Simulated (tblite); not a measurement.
# Geometry relaxation of C$_{7}$H$_{9}$NOSi (part 1 of 4)

C$_{7}$H$_{9}$NOSi, computed with GFN2-xTB geometry optimisation, gas phase (tblite 0.8.0).

It belongs to a series of runs on one base structure; here: constitutional isomer.

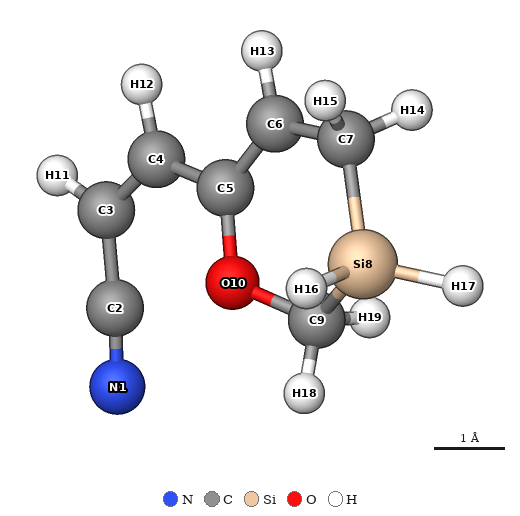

Fig. 1: The input geometry (ball-and-stick view, seen at a tilt; atoms are numbered from 1 in the order of the input).

**Input file**
```
{"job": {"kind": "relax", "xc": "GFN2-xTB", "basis": "xTB"}, "charge": 0, "multiplicity": 1}
N      3.092500     2.500400     0.828600
C      3.028000     1.367600     0.609300
C      3.061200    -0.037600     0.358600
C      1.989100    -0.802000     0.071200
C      0.579600    -0.452800     0.010000
C     -0.330600    -1.353100    -0.437300
C     -1.827100    -1.206900    -0.520500
Si    -2.476300     0.423800     0.143600
C     -0.918200     1.437600     0.025500
O      0.295800     0.816700     0.461300
H      4.032800    -0.493400     0.367600
H      2.202600    -1.862400    -0.117400
H      0.022500    -2.329900    -0.749100
H     -2.117900    -1.314800    -1.569800
H     -2.298200    -2.025200     0.035800
H     -2.940800     0.271300     1.560600
H     -3.586700     0.956700    -0.698700
H     -1.043300     2.346100     0.620500
H     -0.774700     1.767100    -1.007000
```

The first line tells a small driver script what to run in tblite; the rest is the geometry in Å.

Hardware: 1 CPU thread, shared host.

Launched with:
```bash
OMP_NUM_THREADS=1 python <driver script> task.json out
```

**Log**
```
step      E/eV     max force
  0    -767.19396    1.383
  1    -767.25125    1.614
  2    -767.24050    2.713
  3    -767.28363    0.403
  4    -767.29583    0.370
  5    -767.31703    0.722
  6    -767.32752    0.430
  7    -767.33493    0.202
  8    -767.33996    0.363
  9    -767.34444    0.311
 10    -767.34723    0.143
 11    -767.34883    0.093
 12    -767.35007    0.148
 13    -767.35148    0.154
 14    -767.35306    0.100
 15    -767.35462    0.095
 16    -767.35615    0.114
 17    -767.35801    0.136
 18    -767.36044    0.152
 19    -767.36312    0.159
 20    -767.36537    0.112
 21    -767.36709    0.126
 22    -767.36864    0.121
 23    -767.37037    0.095
 24    -767.37197    0.088
 25    -767.37313    0.083
 26    -767.37409    0.089
 27    -767.37519    0.090
 28    -767.37644    0.088
 29    -767.37752    0.074
 30    -767.37824    0.054
 31    -767.37874    0.065
 32    -767.37924    0.067
 33    -767.37976    0.054
 34    -767.38017    0.049
 35    -767.38041    0.028
 36    -767.38057    0.030
 37    -767.38074    0.030
 38    -767.38093    0.042
 39    -767.38116    0.042
 40    -767.38140    0.040
 41    -767.38170    0.050
 42    -767.38206    0.057
 43    -767.38247    0.065
 44    -767.38279    0.048
 45    -767.38299    0.028
 46    -767.38315    0.025
 47    -767.38332    0.031
 48    -767.38349    0.037
 49    -767.38367    0.033
 50    -767.38387    0.031
 51    -767.38412    0.042
 52    -767.38440    0.045
 53    -767.38463    0.032
 54    -767.38479    0.023
 55    -767.38493    0.030
 56    -767.38512    0.040
 57    -767.38536    0.042
 58    -767.38558    0.030
 59    -767.38575    0.024
 60    -767.38587    0.031
 61    -767.38597    0.029
 62    -767.38606    0.020
 63    -767.38614    0.018
 64    -767.38621    0.023
 65    -767.38631    0.034
 66    -767.38646    0.037
 67    -767.38661    0.034
 68    -767.38675    0.025
 69    -767.38688    0.027
 70    -767.38701    0.030
 71    -767.38718    0.028
 72    -767.38738    0.035
 73    -767.38759    0.042
 74    -767.38780    0.036
 75    -767.38798    0.032
 76    -767.38811    0.022
 77    -767.38820    0.021
 78    -767.38828    0.021
 79    -767.38838    0.029
 80    -767.38855    0.031
 81    -767.38878    0.036
 82    -767.38898    0.032
 83    -767.38909    0.021
 84    -767.38916    0.016
 85    -767.38921    0.015
 86    -767.38926    0.018
 87    -767.38930    0.019
 88    -767.38933    0.011
 89    -767.38934    0.007
```

**Trajectory as extended XYZ (Å, eV, eV/Å), 43 of the 90 frames kept, from step=0 to step=89**
```
19
Properties=species:S:1:pos:R:3:forces:R:3 step=0 energy=-767.19396
N     3.0925    2.5004    0.8286   -0.1040  -1.0060  -0.2430
C     3.0280    1.3676    0.6093    0.1010   0.0790   0.1470
C     3.0612   -0.0376    0.3586   -0.7630   0.9020  -0.0300
C     1.9891   -0.8020    0.0712    0.2400  -0.5760   0.0220
C     0.5796   -0.4528    0.0100   -0.5380   0.2860   0.0060
C    -0.3306   -1.3531   -0.4373    0.0550   0.1100   0.2530
C    -1.8271   -1.2069   -0.5205    0.2820  -0.2940  -0.0780
Si   -2.4763    0.4238    0.1436   -1.2170  -0.2360   0.6120
C    -0.9182    1.4376    0.0255    0.7100   0.6680   0.0050
O     0.2958    0.8167    0.4613   -0.2340  -0.2830  -0.1980
H     4.0328   -0.4934    0.3676    0.2850   0.0440   0.0490
H     2.2026   -1.8624   -0.1174   -0.2230   0.4070   0.0160
H     0.0225   -2.3299   -0.7491    0.1420   0.1590   0.0240
H    -2.1179   -1.3148   -1.5698   -0.0170  -0.2090   0.0220
H    -2.2982   -2.0252    0.0358    0.1640  -0.1070  -0.2540
H    -2.9408    0.2713    1.5606    0.1990   0.0940  -0.4920
H    -3.5867    0.9567   -0.6987    0.4240  -0.0820   0.2560
H    -1.0433    2.3461    0.6205    0.4040  -0.0320   0.0540
H    -0.7747    1.7671   -1.0070    0.0910   0.0770  -0.1730
19
Properties=species:S:1:pos:R:3:forces:R:3 step=2 energy=-767.24050
N     3.0906    2.4923    0.8253   -0.1160  -2.1630  -0.4280
C     3.0287    1.3461    0.6096   -0.0340   2.6580   0.5440
C     3.0407   -0.0157    0.3563    0.2760  -0.9970  -0.2010
C     1.9918   -0.8132    0.0732   -0.5570   0.4000   0.0820
C     0.5662   -0.4456    0.0101    0.2610  -0.1130   0.0050
C    -0.3301   -1.3513   -0.4293   -0.1140  -0.1310   0.0430
C    -1.8194   -1.2142   -0.5224   -0.1210   0.1470   0.0470
Si   -2.5098    0.4166    0.1619    0.4550  -0.0160  -0.1300
C    -0.9010    1.4551    0.0245   -0.4280  -0.2210  -0.1280
O     0.2891    0.8092    0.4559    0.0140   0.1260   0.0720
H     4.0368   -0.4879    0.3694   -0.4040   0.3740   0.0280
H     2.1957   -1.8522   -0.1176   -0.0460  -0.1660  -0.0630
H     0.0281   -2.3235   -0.7479    0.1530   0.1270   0.0390
H    -2.1183   -1.3226   -1.5692    0.0290  -0.1620  -0.0030
H    -2.2922   -2.0304    0.0267    0.1230  -0.2390  -0.1510
H    -2.9349    0.2744    1.5460   -0.0410   0.0130   0.1630
H    -3.5730    0.9544   -0.6903    0.0600   0.0430   0.0380
H    -1.0277    2.3474    0.6240    0.4020   0.2250   0.1740
H    -0.7711    1.7703   -1.0138    0.0890   0.0950  -0.1320
19
Properties=species:S:1:pos:R:3:forces:R:3 step=4 energy=-767.29583
N     3.0896    2.4812    0.8225   -0.0040   0.2070   0.0250
C     3.0257    1.3558    0.6131   -0.1270  -0.3450  -0.0380
C     3.0420   -0.0262    0.3530   -0.1750  -0.0220  -0.0320
C     1.9818   -0.8083    0.0751   -0.0690  -0.0040   0.0220
C     0.5674   -0.4470    0.0100   -0.0780   0.0650   0.0390
C    -0.3318   -1.3527   -0.4266   -0.0680  -0.0240   0.0460
C    -1.8212   -1.2125   -0.5217   -0.0320  -0.0410  -0.0010
Si   -2.5033    0.4155    0.1616    0.2030  -0.0040  -0.0320
C    -0.9083    1.4533    0.0218   -0.0780   0.0650  -0.0380
O     0.2878    0.8111    0.4566   -0.0780   0.0440  -0.0110
H     4.0292   -0.4790    0.3703   -0.0570   0.1290   0.0110
H     2.1928   -1.8530   -0.1189   -0.1280   0.0170  -0.0290
H     0.0327   -2.3200   -0.7469    0.1290   0.0630   0.0250
H    -2.1176   -1.3276   -1.5692    0.0310  -0.1210   0.0030
H    -2.2883   -2.0370    0.0217    0.0990  -0.1860  -0.1280
H    -2.9349    0.2752    1.5477   -0.0110   0.0150   0.1020
H    -3.5695    0.9551   -0.6881    0.0730   0.0330   0.0430
H    -1.0154    2.3522    0.6280    0.3270   0.0510   0.0300
H    -0.7686    1.7730   -1.0175    0.0430   0.0580  -0.0360
19
Properties=species:S:1:pos:R:3:forces:R:3 step=6 energy=-767.32752
N     3.0865    2.4693    0.8175    0.0030   0.4200   0.0930
C     3.0107    1.3445    0.6168   -0.1870  -0.2980  -0.1060
C     3.0235   -0.0311    0.3464   -0.2260   0.0990   0.0830
C     1.9607   -0.8098    0.0791    0.1540  -0.0110  -0.0250
C     0.5549   -0.4422    0.0127   -0.0710   0.1230   0.0910
C    -0.3371   -1.3538   -0.4153   -0.0680  -0.0590  -0.1080
C    -1.8231   -1.2186   -0.5221    0.0260  -0.1840  -0.0320
Si   -2.4928    0.4109    0.1669    0.0730   0.0480   0.0130
C    -0.9144    1.4653    0.0148    0.2290   0.1500   0.0400
O     0.2769    0.8148    0.4545    0.0090   0.0150  -0.0030
H     4.0161   -0.4548    0.3729    0.0900  -0.1140  -0.0380
H     2.1744   -1.8489   -0.1233   -0.1320  -0.1070  -0.0360
H     0.0523   -2.3079   -0.7430    0.0370  -0.0160   0.0300
H    -2.1141   -1.3476   -1.5690    0.0340   0.0000  -0.0470
H    -2.2726   -2.0642    0.0007   -0.0130  -0.1210   0.0140
H    -2.9330    0.2788    1.5525    0.0290  -0.0020   0.0840
H    -3.5530    0.9581   -0.6781   -0.0070   0.0440  -0.0190
H    -0.9652    2.3632    0.6364    0.0620  -0.0180  -0.1250
H    -0.7605    1.7830   -1.0277   -0.0430   0.0320   0.0920
19
Properties=species:S:1:pos:R:3:forces:R:3 step=8 energy=-767.33996
N     3.0841    2.4709    0.8173   -0.0640  -0.1290  -0.0080
C     2.9934    1.3425    0.6163   -0.1020   0.3470   0.0250
C     3.0101   -0.0302    0.3484   -0.0150  -0.0540   0.0520
C     1.9524   -0.8129    0.0786    0.0250   0.0250  -0.0120
C     0.5452   -0.4382    0.0170    0.0700  -0.0320   0.0140
C    -0.3400   -1.3549   -0.4147    0.0020  -0.0240  -0.0800
C    -1.8240   -1.2303   -0.5237   -0.0110  -0.0400  -0.0010
Si   -2.4825    0.4110    0.1698   -0.0080  -0.0050   0.0310
C    -0.9070    1.4765    0.0134    0.0840  -0.0440   0.0380
O     0.2741    0.8185    0.4545    0.1510  -0.0150   0.0370
H     4.0112   -0.4482    0.3718   -0.0680  -0.0600  -0.0380
H     2.1582   -1.8530   -0.1274   -0.0900  -0.0780  -0.0210
H     0.0638   -2.3036   -0.7395    0.0040  -0.0400   0.0230
H    -2.1106   -1.3571   -1.5719    0.0130   0.0260  -0.0520
H    -2.2662   -2.0843   -0.0083   -0.0460  -0.0650   0.0440
H    -2.9301    0.2805    1.5594    0.0830   0.0020  -0.0180
H    -3.5454    0.9621   -0.6744    0.0280   0.0200   0.0030
H    -0.9380    2.3697    0.6343   -0.0460   0.1180  -0.0510
H    -0.7587    1.7901   -1.0283   -0.0110   0.0480   0.0130
19
Properties=species:S:1:pos:R:3:forces:R:3 step=11 energy=-767.34883
N     3.0754    2.4776    0.8197   -0.0920   0.0120  -0.0070
C     2.9723    1.3523    0.6146   -0.0030  -0.0670   0.0170
C     3.0011   -0.0281    0.3556   -0.0320   0.0120  -0.0310
C     1.9499   -0.8165    0.0766   -0.0100  -0.0140   0.0200
C     0.5447   -0.4405    0.0195    0.0180  -0.0130  -0.0350
C    -0.3396   -1.3559   -0.4209    0.0020  -0.0110   0.0310
C    -1.8263   -1.2409   -0.5250    0.0090   0.0400   0.0010
Si   -2.4741    0.4102    0.1725    0.0360  -0.0310  -0.0170
C    -0.8945    1.4798    0.0177   -0.0240  -0.0140   0.0160
O     0.2867    0.8199    0.4570    0.0200  -0.0100  -0.0380
H     4.0012   -0.4505    0.3675   -0.0650   0.0350   0.0070
H     2.1398   -1.8613   -0.1314    0.0130   0.0210   0.0070
H     0.0705   -2.3063   -0.7352   -0.0220  -0.0140   0.0080
H    -2.1075   -1.3594   -1.5777   -0.0120   0.0110   0.0270
H    -2.2669   -2.1006   -0.0098    0.0060   0.0520  -0.0280
H    -2.9191    0.2813    1.5627    0.0790  -0.0030  -0.0150
H    -3.5376    0.9666   -0.6718    0.0630   0.0040   0.0280
H    -0.9279    2.3836    0.6264   -0.0320   0.0140  -0.0100
H    -0.7580    1.7979   -1.0255    0.0440  -0.0230   0.0200
19
Properties=species:S:1:pos:R:3:forces:R:3 step=13 energy=-767.35148
N     3.0641    2.4783    0.8194   -0.0760   0.1040   0.0150
C     2.9649    1.3531    0.6160   -0.0280  -0.1510  -0.0130
C     2.9955   -0.0268    0.3554   -0.0400   0.0340  -0.0150
C     1.9481   -0.8187    0.0776   -0.0100  -0.0200  -0.0070
C     0.5465   -0.4424    0.0174   -0.0730   0.0370  -0.0030
C    -0.3394   -1.3574   -0.4205   -0.0070  -0.0150   0.0210
C    -1.8260   -1.2410   -0.5253    0.0400  -0.0130  -0.0190
Si   -2.4693    0.4072    0.1727    0.0620   0.0320  -0.0050
C    -0.8919    1.4795    0.0205    0.0340   0.0410  -0.0220
O     0.2932    0.8193    0.4547   -0.0610   0.0240  -0.0390
H     3.9923   -0.4485    0.3666    0.0480   0.0070   0.0140
H     2.1349   -1.8625   -0.1322    0.0520  -0.0110   0.0070
H     0.0707   -2.3085   -0.7331   -0.0280  -0.0140   0.0080
H    -2.1075   -1.3591   -1.5776   -0.0100   0.0150   0.0100
H    -2.2669   -2.1017   -0.0125    0.0010   0.0470  -0.0160
H    -2.9080    0.2814    1.5620    0.0550  -0.0140   0.0380
H    -3.5293    0.9685   -0.6684    0.0240   0.0170   0.0010
H    -0.9276    2.3899    0.6231   -0.0100  -0.0770  -0.0080
H    -0.7540    1.7986   -1.0233    0.0260  -0.0430   0.0300
19
Properties=species:S:1:pos:R:3:forces:R:3 step=15 energy=-767.35462
N     3.0427    2.4794    0.8189   -0.0670   0.0010   0.0100
C     2.9533    1.3520    0.6184   -0.0580   0.0220  -0.0170
C     2.9867   -0.0251    0.3537    0.0180  -0.0230   0.0140
C     1.9437   -0.8223    0.0784   -0.0020   0.0060  -0.0310
C     0.5446   -0.4429    0.0145   -0.0530   0.0110   0.0280
C    -0.3397   -1.3607   -0.4186   -0.0070  -0.0050  -0.0130
C    -1.8232   -1.2411   -0.5270   -0.0020  -0.0160  -0.0200
Si   -2.4586    0.4057    0.1729    0.0080   0.0610   0.0320
C    -0.8872    1.4807    0.0220    0.0400   0.0270  -0.0560
O     0.2980    0.8201    0.4494   -0.0420   0.0170   0.0180
H     3.9832   -0.4446    0.3666    0.0940  -0.0060   0.0140
H     2.1325   -1.8649   -0.1326    0.0570  -0.0240   0.0080
H     0.0689   -2.3125   -0.7295   -0.0120  -0.0210   0.0130
H    -2.1082   -1.3576   -1.5772    0.0010   0.0170  -0.0390
H    -2.2670   -2.0998   -0.0170   -0.0240   0.0040   0.0220
H    -2.8890    0.2804    1.5638    0.0410  -0.0190   0.0560
H    -3.5164    0.9722   -0.6638   -0.0120   0.0260  -0.0180
H    -0.9276    2.3934    0.6193    0.0180  -0.0730   0.0350
H    -0.7466    1.7969   -1.0196    0.0030  -0.0050  -0.0570
19
Properties=species:S:1:pos:R:3:forces:R:3 step=17 energy=-767.35801
N     3.0142    2.4810    0.8192   -0.0630  -0.1080  -0.0030
C     2.9368    1.3516    0.6196   -0.0510   0.1250  -0.0120
C     2.9799   -0.0249    0.3530    0.0650  -0.0500   0.0240
C     1.9393   -0.8259    0.0768    0.0480   0.0230  -0.0100
C     0.5402   -0.4432    0.0134    0.0600  -0.0710   0.0190
C    -0.3408   -1.3648   -0.4177   -0.0040   0.0230  -0.0250
C    -1.8213   -1.2413   -0.5301   -0.0770   0.0320   0.0030
Si   -2.4467    0.4083    0.1750   -0.0710   0.0050   0.0270
C    -0.8803    1.4833    0.0193   -0.0170  -0.0250  -0.0550
O     0.3006    0.8217    0.4453    0.0300  -0.0430   0.0570
H     3.9803   -0.4406    0.3678    0.0280   0.0240   0.0120
H     2.1349   -1.8686   -0.1322    0.0190   0.0100   0.0070
H     0.0658   -2.3186   -0.7247    0.0080  -0.0090   0.0190
H    -2.1090   -1.3542   -1.5796    0.0100   0.0140  -0.0460
H    -2.2693   -2.0968   -0.0200   -0.0390  -0.0190   0.0260
H    -2.8653    0.2778    1.5701    0.0370  -0.0120   0.0340
H    -3.5037    0.9782   -0.6602   -0.0230   0.0240  -0.0060
H    -0.9271    2.3916    0.6183    0.0450   0.0070   0.0560
H    -0.7383    1.7948   -1.0207   -0.0050   0.0510  -0.1260
```

Timing: the GFN2-xTB geometry optimisation behind this (19 atoms in its input) needed 0.78 s of wall time on one thread of Arm Neoverse V1, with a peak memory of 0.18 GiB. The machine was shared with other jobs.
